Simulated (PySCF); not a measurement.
# C3H6O2Si: core binding energies at several levels of theory, part 2 of 4

PySCF 2.14.0. Atoms count from 0.

## (4) X-ray photoelectron lines: PBE0, X2C

What the job is given:

```
{"job": {"kind": "xps", "xc": "PBE0"}, "charge": 0, "multiplicity": 1}
C     -1.793029    -0.549064    -0.120933
C     -1.616965     0.758195     0.114032
O     -0.437166     1.362089     0.403995
Si     0.981408     0.463393     0.285266
O      0.521328    -1.119759     0.411170
C     -0.718366    -1.593968    -0.070308
H     -2.805071    -0.889524    -0.352972
H     -2.453714     1.462953     0.088061
H      1.873542     0.807330     1.416946
H      1.616441     0.766538    -1.027164
H     -1.036128    -2.417360     0.593950
H     -0.579545    -2.047112    -1.072310
```

With the program's defaults for keys left out, this is: delta-SCF UKS PBE0, pcX-2 on the ionised atom, pcseg-1 elsewhere, spin-free X2C.

What it wrote:

```text
ground state, core basis on atom 0 (C), 149 functions
  cycle   1  E = -558.02136767  |g| = 7.55e-01
  cycle   2  E = -557.89459292  |g| = 1.12e+00
  cycle   3  E = -558.12745494  |g| = 1.01e-01
  cycle   4  E = -558.12909457  |g| = 5.27e-02
  cycle   5  E = -558.12972185  |g| = 1.59e-02
  cycle   6  E = -558.12977878  |g| = 4.61e-03
  cycle   7  E = -558.12978425  |g| = 1.24e-03
  cycle   8  E = -558.12978359  |g| = 2.55e-04
  E(ground) = -558.12999209 Eh
hole in C 1s of atom 0
  cycle   1  E = -546.90864646  |g| = 1.52e+00
  cycle   2  E = -546.26102132  |g| = 1.83e+00
  cycle   3  E = -547.39071261  |g| = 4.64e-01
  cycle   4  E = -547.44199489  |g| = 3.09e-01
  cycle   5  E = -547.47768855  |g| = 5.14e-02
  cycle   6  E = -547.47854168  |g| = 2.28e-02
  cycle   7  E = -547.47876577  |g| = 4.48e-03
  cycle   8  E = -547.47878753  |g| = 2.86e-03
  cycle   9  E = -547.47879819  |g| = 1.46e-03
  cycle  10  E = -547.47880292  |g| = 5.05e-04
  cycle  11  E = -547.47880306  |g| = 2.37e-04
  E(ion) = -547.47896913 Eh   <S^2> = 0.7740   hole on atom = 1.000   binding energy = 289.829 eV
ground state, core basis on atom 1 (C), 149 functions
  cycle   1  E = -558.13116853  |g| = 6.24e-02
  cycle   2  E = -558.13093222  |g| = 3.97e-02
  cycle   3  E = -558.13105636  |g| = 3.24e-02
  cycle   4  E = -558.13131471  |g| = 5.67e-03
  cycle   5  E = -558.13131914  |g| = 4.12e-04
  E(ground) = -558.13153098 Eh
hole in C 1s of atom 1
  cycle   1  E = -546.84739759  |g| = 1.52e+00
  cycle   2  E = -546.08657661  |g| = 1.89e+00
  cycle   3  E = -547.35691809  |g| = 3.49e-01
  cycle   4  E = -547.39926764  |g| = 1.74e-01
  cycle   5  E = -547.41147625  |g| = 6.13e-02
  cycle   6  E = -547.41291429  |g| = 2.06e-02
  cycle   7  E = -547.41312810  |g| = 5.83e-03
  cycle   8  E = -547.41319428  |g| = 4.62e-03
  cycle   9  E = -547.41324071  |g| = 2.76e-03
  cycle  10  E = -547.41326987  |g| = 9.51e-04
  cycle  11  E = -547.41327311  |g| = 4.86e-04
  E(ion) = -547.41346987 Eh   <S^2> = 0.7922   hole on atom = 1.000   binding energy = 291.653 eV
ground state, core basis on atom 2 (O), 149 functions
  cycle   1  E = -558.15964168  |g| = 9.32e-02
  cycle   2  E = -558.15936971  |g| = 5.20e-02
  cycle   3  E = -558.15942053  |g| = 4.94e-02
  cycle   4  E = -558.15984370  |g| = 6.09e-03
  cycle   5  E = -558.15985176  |g| = 1.09e-03
  cycle   6  E = -558.15985308  |g| = 1.65e-04
  E(ground) = -558.15994610 Eh
hole in O 1s of atom 2
  cycle   1  E = -537.56529242  |g| = 2.24e+00
  cycle   2  E = -537.14486786  |g| = 2.16e+00
  cycle   3  E = -538.30306409  |g| = 4.60e-01
  cycle   4  E = -538.33475617  |g| = 3.42e-01
  cycle   5  E = -538.39374742  |g| = 3.78e-02
  cycle   6  E = -538.39422713  |g| = 1.04e-02
  cycle   7  E = -538.39428052  |g| = 2.75e-03
  cycle   8  E = -538.39428290  |g| = 1.56e-03
  cycle   9  E = -538.39428370  |g| = 4.31e-04
  E(ion) = -538.39416281 Eh   <S^2> = 0.7582   hole on atom = 1.000   binding energy = 537.854 eV
ground state, core basis on atom 3 (Si), 160 functions
  cycle   1  E = -558.20646725  |g| = 2.21e-01
  cycle   2  E = -558.20542462  |g| = 1.09e-01
  cycle   3  E = -558.20535712  |g| = 1.05e-01
  cycle   4  E = -558.20743851  |g| = 1.58e-02
  cycle   5  E = -558.20749383  |g| = 3.83e-03
  cycle   6  E = -558.20749661  |g| = 3.80e-04
  E(ground) = -558.20787916 Eh
hole in Si 1s of atom 3
  cycle   1  E = -489.30751143  |g| = 4.38e+00
  cycle   2  E = -489.35397830  |g| = 2.08e+00
  cycle   3  E = -490.03520164  |g| = 7.81e-01
  cycle   4  E = -490.34987628  |g| = 1.99e-01
  cycle   5  E = -490.36364241  |g| = 1.11e-01
  cycle   6  E = -490.36852524  |g| = 3.32e-02
  cycle   7  E = -490.36896554  |g| = 1.12e-02
  cycle   8  E = -490.36901801  |g| = 3.56e-03
  cycle   9  E = -490.36902376  |g| = 9.74e-04
  cycle  10  E = -490.36902430  |g| = 3.76e-04
  E(ion) = -490.36936505 Eh   <S^2> = 0.7518   hole on atom = 1.000   binding energy = 1845.980 eV
hole in Si 2p of atom 3
  cycle   1  E = -553.92163695  |g| = 1.22e+00
  cycle   2  E = -553.92390832  |g| = 9.65e-01
  cycle   3  E = -554.20775758  |g| = 2.49e-01
  cycle   4  E = -554.23376280  |g| = 8.83e-02
  cycle   5  E = -554.23631362  |g| = 3.37e-02
  cycle   6  E = -554.23678811  |g| = 8.63e-03
  cycle   7  E = -554.23681969  |g| = 2.25e-03
  cycle   8  E = -554.23682214  |g| = 9.42e-04
  cycle   9  E = -554.23682265  |g| = 3.55e-04
  E(ion) = -554.23717197 Eh   <S^2> = 0.7522   hole on atom = 1.002   binding energy = 108.048 eV
  2p3/2 = 107.785 eV   2p1/2 = 108.405 eV
ground state, core basis on atom 4 (O), 149 functions
  cycle   1  E = -558.15944304  |g| = 9.25e-02
  cycle   2  E = -558.15929868  |g| = 4.31e-02
  cycle   3  E = -558.15927869  |g| = 4.51e-02
  cycle   4  E = -558.15963073  |g| = 3.98e-03
  cycle   5  E = -558.15963197  |g| = 1.44e-03
  cycle   6  E = -558.15963234  |g| = 1.77e-04
  E(ground) = -558.15995539 Eh
hole in O 1s of atom 4
  cycle   1  E = -537.57981449  |g| = 2.24e+00
  cycle   2  E = -537.28552268  |g| = 2.10e+00
  cycle   3  E = -538.36971807  |g| = 3.28e-01
  cycle   4  E = -538.39247127  |g| = 1.68e-01
  cycle   5  E = -538.40242484  |g| = 4.96e-02
  cycle   6  E = -538.40329473  |g| = 1.49e-02
  cycle   7  E = -538.40340437  |g| = 3.20e-03
  cycle   8  E = -538.40340865  |g| = 1.54e-03
  cycle   9  E = -538.40341011  |g| = 3.30e-04
  E(ion) = -538.40360078 Eh   <S^2> = 0.7582   hole on atom = 1.000   binding energy = 537.598 eV
ground state, core basis on atom 5 (C), 149 functions
  cycle   1  E = -558.12857658  |g| = 8.84e-02
  cycle   2  E = -558.12735646  |g| = 1.06e-01
  cycle   3  E = -558.12933160  |g| = 1.88e-02
  cycle   4  E = -558.12939545  |g| = 4.44e-03
  cycle   5  E = -558.12939761  |g| = 4.64e-04
  E(ground) = -558.12963056 Eh
hole in C 1s of atom 5
  cycle   1  E = -546.84245360  |g| = 1.51e+00
  cycle   2  E = -546.13991396  |g| = 1.85e+00
  cycle   3  E = -547.33595479  |g| = 3.53e-01
  cycle   4  E = -547.36456116  |g| = 2.46e-01
  cycle   5  E = -547.39196648  |g| = 4.83e-02
  cycle   6  E = -547.39283789  |g| = 1.75e-02
  cycle   7  E = -547.39296267  |g| = 4.42e-03
  cycle   8  E = -547.39297522  |g| = 1.75e-03
  cycle   9  E = -547.39297867  |g| = 9.47e-04
  cycle  10  E = -547.39297982  |g| = 3.90e-04
  E(ion) = -547.39315827 Eh   <S^2> = 0.7648   hole on atom = 1.000   binding energy = 292.154 eV
```

Wall time 46 s (1 thread of Arm Neoverse V1, shared host); peak memory 0.6 GiB.

Binding energies by hole, beside the orbital energy of the ground state; the difference holds orbital relaxation and, for a density functional, its self-interaction error:

```
       hole  stands for                                       environment  ΔSCF (eV; 2p as the shell's mean)  −ε (eV)   ⟨S²⟩
  C1s on C0          C0     β carbon of an enol-ether or enamine type C=C                             289.83    278.4  0.774
  C1s on C1          C1                      alkene carbon bearing oxygen                             291.65    280.1  0.792
  O1s on O2          O2      oxygen bonded to C, Si, in a 6-membered ring                             537.85    523.6  0.758
Si1s on Si3         Si3  silicon bonded to 2 O, 2 H, in a 6-membered ring                            1845.98   1807.8  0.752
Si2p on Si3         Si3  silicon bonded to 2 O, 2 H, in a 6-membered ring                             107.99    100.6  0.752
  O1s on O4          O4      oxygen bonded to C, Si, in a 6-membered ring                             537.60    523.2  0.758
  C1s on C5          C5                       allylic sp3 CH2 bonded to O                             292.15    280.2  0.765
```

With the spin-orbit splitting: Si3 2p3/2 107.78, 2p1/2 108.40 eV. The table gives each 2p level as the mean over the whole 2p shell (two parts 2p3/2, one part 2p1/2), which differs a little from the single hole in the log.

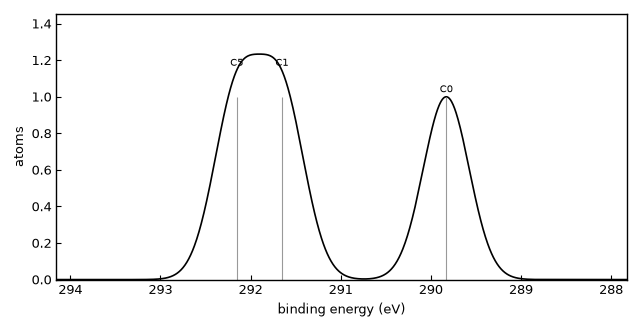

The C1s photoelectron lines, weighted by the number of atoms. Lines are broadened to a width of 0.60 eV (Gaussian).

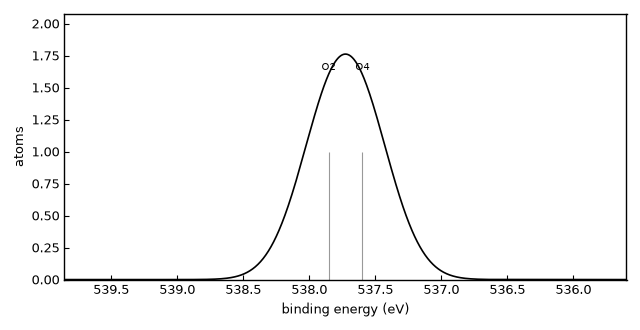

The O1s photoelectron lines, weighted by the number of atoms. Lines are broadened to a width of 0.60 eV (Gaussian).

## (5) X-ray photoelectron lines: PBE, X2C

The job, as its differences from that of step 4:

```diff
@@ -1,2 +1,2 @@
-{"job": {"kind": "xps", "xc": "PBE0"}, "charge": 0, "multiplicity": 1}
+{"job": {"kind": "xps", "xc": "PBE"}, "charge": 0, "multiplicity": 1}
 C     -1.793029    -0.549064    -0.120933
```

Method: delta-SCF UKS PBE, pcX-2 on the ionised atom, pcseg-1 elsewhere, spin-free X2C.

What it wrote:

```text
ground state, core basis on atom 0 (C), 149 functions
  cycle   1  E = -557.94214620  |g| = 8.84e-01
  cycle   2  E = -557.45096449  |g| = 1.80e+00
  cycle   3  E = -558.08547834  |g| = 2.08e-01
  cycle   4  E = -558.09196652  |g| = 1.23e-01
  cycle   5  E = -558.09515221  |g| = 5.26e-02
  cycle   6  E = -558.09582518  |g| = 1.61e-02
  cycle   7  E = -558.09587191  |g| = 5.38e-03
  cycle   8  E = -558.09587702  |g| = 7.39e-04
  cycle   9  E = -558.09587804  |g| = 1.82e-04
  E(ground) = -558.09615239 Eh
hole in C 1s of atom 0
  cycle   1  E = -546.88998312  |g| = 1.53e+00
  cycle   2  E = -545.30384544  |g| = 2.38e+00
  cycle   3  E = -547.27802050  |g| = 6.63e-01
  cycle   4  E = -547.32903260  |g| = 5.83e-01
  cycle   5  E = -547.45582146  |g| = 1.08e-01
  cycle   6  E = -547.45844882  |g| = 7.64e-02
  cycle   7  E = -547.46061390  |g| = 8.22e-03
  cycle   8  E = -547.46063944  |g| = 3.75e-03
  cycle   9  E = -547.46064793  |g| = 1.07e-03
  cycle  10  E = -547.46064762  |g| = 5.25e-04
  cycle  11  E = -547.46064822  |g| = 2.60e-04
  E(ion) = -547.46087154 Eh   <S^2> = 0.7667   hole on atom = 1.000   binding energy = 289.401 eV
ground state, core basis on atom 1 (C), 149 functions
  cycle   1  E = -558.09710750  |g| = 7.72e-02
  cycle   2  E = -558.09607020  |g| = 6.94e-02
  cycle   3  E = -558.09608038  |g| = 6.80e-02
  cycle   4  E = -558.09724851  |g| = 1.89e-02
  cycle   5  E = -558.09731884  |g| = 1.48e-03
  cycle   6  E = -558.09731876  |g| = 5.60e-04
  cycle   7  E = -558.09731777  |g| = 1.53e-04
  E(ground) = -558.09758389 Eh
hole in C 1s of atom 1
  cycle   1  E = -546.83188510  |g| = 1.53e+00
  cycle   2  E = -544.04040992  |g| = 2.79e+00
  cycle   3  E = -547.14469692  |g| = 7.57e-01
  cycle   4  E = -547.24400780  |g| = 6.38e-01
  cycle   5  E = -547.38571062  |g| = 1.60e-01
  cycle   6  E = -547.39231080  |g| = 1.05e-01
  cycle   7  E = -547.39748509  |g| = 2.98e-02
  cycle   8  E = -547.39784465  |g| = 9.90e-03
  cycle   9  E = -547.39788805  |g| = 1.52e-03
  cycle  10  E = -547.39788927  |g| = 6.36e-04
  cycle  11  E = -547.39788967  |g| = 3.92e-04
  E(ion) = -547.39813560 Eh   <S^2> = 0.7726   hole on atom = 1.000   binding energy = 291.147 eV
ground state, core basis on atom 2 (O), 149 functions
  cycle   1  E = -558.12493407  |g| = 1.17e-01
  cycle   2  E = -558.12352503  |g| = 9.61e-02
  cycle   3  E = -558.12323808  |g| = 1.01e-01
  cycle   4  E = -558.12511968  |g| = 2.22e-02
  cycle   5  E = -558.12524607  |g| = 2.53e-03
  cycle   6  E = -558.12524757  |g| = 6.89e-04
  cycle   7  E = -558.12524772  |g| = 3.29e-04
  E(ground) = -558.12535332 Eh
hole in O 1s of atom 2
  cycle   1  E = -537.53960309  |g| = 2.26e+00
  cycle   2  E = -536.23172151  |g| = 2.70e+00
  cycle   3  E = -538.02426906  |g| = 8.18e-01
  cycle   4  E = -538.10309279  |g| = 7.08e-01
  cycle   5  E = -538.36712353  |g| = 9.79e-02
  cycle   6  E = -538.37012463  |g| = 2.92e-02
  cycle   7  E = -538.37049946  |g| = 1.01e-02
  cycle   8  E = -538.37054688  |g| = 3.30e-03
  cycle   9  E = -538.37054924  |g| = 1.14e-03
  cycle  10  E = -538.37055083  |g| = 2.79e-04
  E(ion) = -538.37033594 Eh   <S^2> = 0.7566   hole on atom = 1.000   binding energy = 537.561 eV
ground state, core basis on atom 3 (Si), 160 functions
  cycle   1  E = -558.17259898  |g| = 2.79e-01
  cycle   2  E = -558.16941334  |g| = 1.58e-01
  cycle   3  E = -558.16430468  |g| = 2.16e-01
  cycle   4  E = -558.17328192  |g| = 4.63e-02
  cycle   5  E = -558.17379806  |g| = 1.36e-02
  cycle   6  E = -558.17384392  |g| = 1.82e-03
  cycle   7  E = -558.17384304  |g| = 7.59e-04
  cycle   8  E = -558.17384504  |g| = 2.89e-04
  E(ground) = -558.17431300 Eh
hole in Si 1s of atom 3
  cycle   1  E = -489.30861934  |g| = 4.42e+00
  cycle   2  E = -487.78043478  |g| = 2.78e+00
  cycle   3  E = -486.35862501  |g| = 2.13e+00
  cycle   4  E = -490.18678340  |g| = 5.81e-01
  cycle   5  E = -490.28947063  |g| = 4.47e-01
  cycle   6  E = -490.35122838  |g| = 2.59e-01
  cycle   7  E = -490.37894872  |g| = 6.75e-02
  cycle   8  E = -490.38015843  |g| = 4.23e-02
  cycle   9  E = -490.38091218  |g| = 8.36e-03
  cycle  10  E = -490.38094285  |g| = 4.52e-03
  cycle  11  E = -490.38095240  |g| = 6.26e-04
  cycle  12  E = -490.38095196  |g| = 2.78e-04
  E(ion) = -490.38137259 Eh   <S^2> = 0.7514   hole on atom = 1.000   binding energy = 1844.740 eV
hole in Si 2p of atom 3
  cycle   1  E = -553.89793585  |g| = 1.23e+00
  cycle   2  E = -552.38280856  |g| = 1.79e+00
  cycle   3  E = -553.91719194  |g| = 7.05e-01
  cycle   4  E = -554.19966251  |g| = 1.81e-01
  cycle   5  E = -554.19105037  |g| = 2.44e-01
  cycle   6  E = -554.21434732  |g| = 7.47e-02
  cycle   7  E = -554.21707531  |g| = 2.52e-02
  cycle   8  E = -554.21735032  |g| = 6.56e-03
  cycle   9  E = -554.21736614  |g| = 2.08e-03
  cycle  10  E = -554.21736757  |g| = 1.04e-03
  cycle  11  E = -554.21736767  |g| = 1.01e-04
  E(ion) = -554.21779760 Eh   <S^2> = 0.7516   hole on atom = 1.002   binding energy = 107.662 eV
  2p3/2 = 107.384 eV   2p1/2 = 108.014 eV
ground state, core basis on atom 4 (O), 149 functions
  cycle   1  E = -558.12475086  |g| = 1.16e-01
  cycle   2  E = -558.12407919  |g| = 7.26e-02
  cycle   3  E = -558.12364016  |g| = 8.90e-02
  cycle   4  E = -558.12501329  |g| = 1.36e-02
  cycle   5  E = -558.12505945  |g| = 5.98e-03
  cycle   6  E = -558.12506438  |g| = 4.98e-04
  E(ground) = -558.12547658 Eh
hole in O 1s of atom 4
  cycle   1  E = -537.55371440  |g| = 2.25e+00
  cycle   2  E = -535.03903361  |g| = 2.98e+00
  cycle   3  E = -537.69449754  |g| = 1.15e+00
  cycle   4  E = -538.20273639  |g| = 6.22e-01
  cycle   5  E = -538.27948266  |g| = 4.50e-01
  cycle   6  E = -538.37405910  |g| = 1.06e-01
  cycle   7  E = -538.37893806  |g| = 1.69e-02
  cycle   8  E = -538.37898043  |g| = 1.42e-02
  cycle   9  E = -538.37906784  |g| = 8.18e-04
  cycle  10  E = -538.37906928  |g| = 2.99e-04
  E(ion) = -538.37932349 Eh   <S^2> = 0.7566   hole on atom = 1.000   binding energy = 537.320 eV
ground state, core basis on atom 5 (C), 149 functions
  cycle   1  E = -558.09456928  |g| = 1.01e-01
  cycle   2  E = -558.09127000  |g| = 1.52e-01
  cycle   3  E = -558.09525681  |g| = 3.56e-02
  cycle   4  E = -558.09546074  |g| = 1.30e-02
  cycle   5  E = -558.09550102  |g| = 3.11e-03
  cycle   6  E = -558.09550426  |g| = 9.57e-04
  cycle   7  E = -558.09550320  |g| = 2.13e-04
  E(ground) = -558.09581581 Eh
hole in C 1s of atom 5
  cycle   1  E = -546.82334094  |g| = 1.52e+00
  cycle   2  E = -543.75692683  |g| = 2.79e+00
  cycle   3  E = -546.89792354  |g| = 1.03e+00
  cycle   4  E = -547.23547111  |g| = 5.96e-01
  cycle   5  E = -547.36230148  |g| = 1.75e-01
  cycle   6  E = -547.36638873  |g| = 1.48e-01
  cycle   7  E = -547.37577707  |g| = 1.64e-02
  cycle   8  E = -547.37589356  |g| = 6.13e-03
  cycle   9  E = -547.37591097  |g| = 2.58e-03
  cycle  10  E = -547.37591457  |g| = 6.66e-04
  cycle  11  E = -547.37591406  |g| = 2.33e-04
  E(ion) = -547.37615883 Eh   <S^2> = 0.7619   hole on atom = 1.000   binding energy = 291.697 eV
```

Wall time 25 s (1 thread of Arm Neoverse V1, shared host); peak memory 0.6 GiB.

Binding energies by hole, beside the orbital energy of the ground state; the difference holds orbital relaxation and, for a density functional, its self-interaction error:

```
       hole  stands for                                       environment  ΔSCF (eV; 2p as the shell's mean)  −ε (eV)   ⟨S²⟩
  C1s on C0          C0     β carbon of an enol-ether or enamine type C=C                             289.40    269.0  0.767
  C1s on C1          C1                      alkene carbon bearing oxygen                             291.15    270.7  0.773
  O1s on O2          O2      oxygen bonded to C, Si, in a 6-membered ring                             537.56    511.2  0.757
Si1s on Si3         Si3  silicon bonded to 2 O, 2 H, in a 6-membered ring                            1844.74   1784.6  0.751
Si2p on Si3         Si3  silicon bonded to 2 O, 2 H, in a 6-membered ring                             107.59     95.1  0.752
  O1s on O4          O4      oxygen bonded to C, Si, in a 6-membered ring                             537.32    510.8  0.757
  C1s on C5          C5                       allylic sp3 CH2 bonded to O                             291.70    270.9  0.762
```

With the spin-orbit splitting: Si3 2p3/2 107.38, 2p1/2 108.01 eV. The table gives each 2p level as the mean over the whole 2p shell (two parts 2p3/2, one part 2p1/2), which differs a little from the single hole in the log.

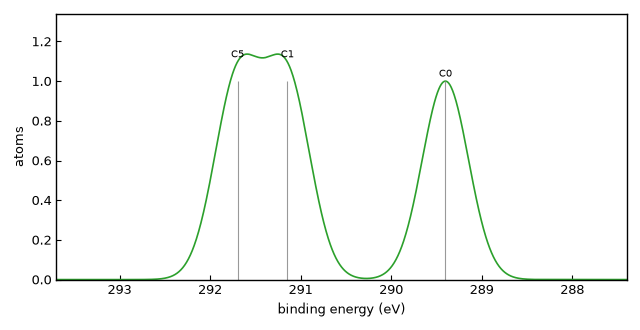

The C1s photoelectron lines, weighted by the number of atoms. Lines are broadened to a width of 0.60 eV (Gaussian).

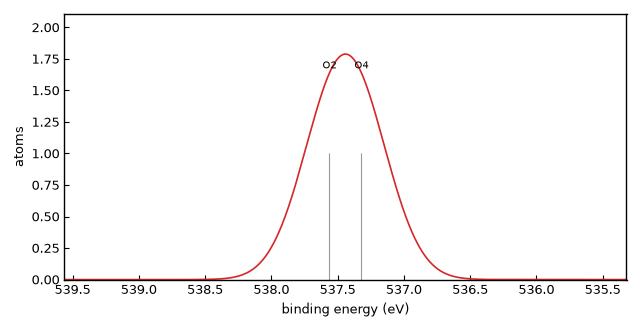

The O1s photoelectron lines, weighted by the number of atoms. Lines are broadened to a width of 0.60 eV (Gaussian).

(Continued in part 3 of 4.)
